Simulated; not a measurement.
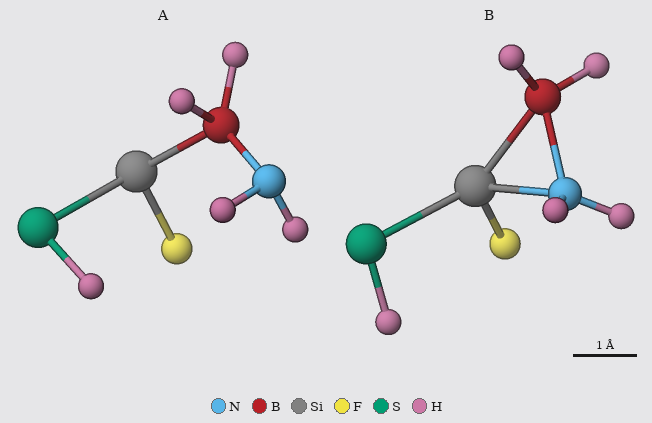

Two geometries of BSiNH$_{5}$SF, drawn at one scale. One is the start of a relaxation, the other its converged end. The picture is a ball-and-stick view, seen from a free direction.

All numbers below come from RKS CAM-B3LYP-D4/def2-SVP. Set-up: no spin polarisation; force threshold 0.02 eV/Å; at most 50 steps.

> Which one is relaxed?

Structure B is the relaxed one. The run was meant to prepare an end point of a later path (hydrogen shift) calculation, from a guessed geometry; whether the relaxed structure still is that end point isn't judged here. Over 13 accepted moves (15 points after the start) the energy falls by 3.947 eV. Largest force component: 3.6 eV/Å at the start, 0.018 eV/Å at the end. The line search rejected the trial steps at points 8, 14 of the run, counted from 0. The atom that moves furthest after the best rigid fit is an H atom (1.01 Å). Largest moves by element: H 1.01 Å, Si 0.64 Å, N 0.59 Å, B 0.49 Å, F 0.38 Å, S 0.34 Å. Some distances before and after: N–Si 2.947 → 1.874 Å, B–N 1.486 → 1.645 Å, F–Si 1.752 → 1.626 Å, H–N 1.093 → 1.018 Å. Among the angles between lasting bonds that change: N–B–Si 119.5° → 62.3°, H–B–H 80.6° → 120.2°, N–B–H 89.7° → 112.7°. The run took 33 s on 2 threads of Intel(R) Xeon(R) 6975P-C (Granite Rapids), on a shared host, peak memory 0.28 GiB.
